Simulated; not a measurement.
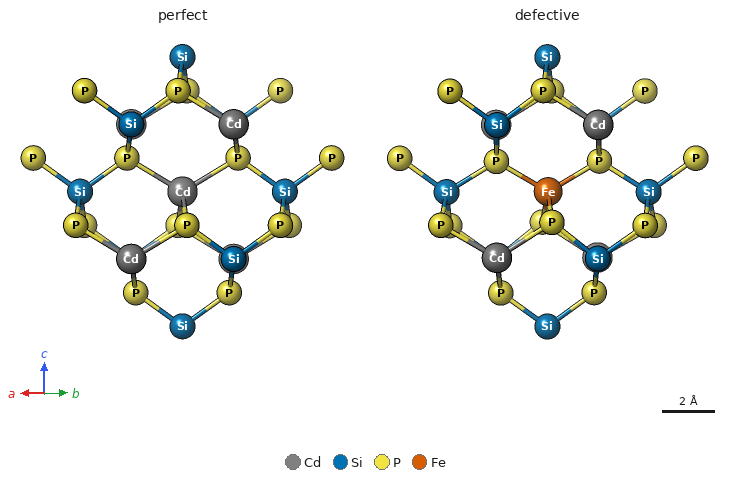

Left: perfect CdSiP2. Right: the same region with one point defect, after relaxing the atoms in a supercell of 64 sites. The picture is a ball-and-stick view of the atoms within 6.0 Å of one point, in a slice 5.0 Å thick across the line of sight, seen along [110].

All numbers below come from an electronic-structure code, DFT, PBEsol, PAW, plane waves. Settings: plane-wave cutoff 420 eV; k-point mesh 1 × 1 × 1; mesh shifted by (0.25, 0.25, 0.25); collinear spin. Fermi-Dirac smearing of 0.01 eV. The axes drawn are those of the host's conventional cell.

### What kind of defect was made?

A cadmium atom is replaced by iron.

The charge state of the cell is 0.

### How does the lattice respond?

In the host the Cd atom has 4 P at 2.54 Å; the Fe atom ends with 4 P at 2.33 to 2.34 Å. Of the host's atoms, a phosphorus atom moves furthest from its site, by 0.23 Å. The cell's net moment is 4.00 μB.

Timing: the PBEsol relaxation behind this (64 atoms in its input) took 13 s of wall time on one NVIDIA GB300 GPU, with 8 threads of Arm Neoverse V2. The machine was shared, so the time is rough. The program was a development build.
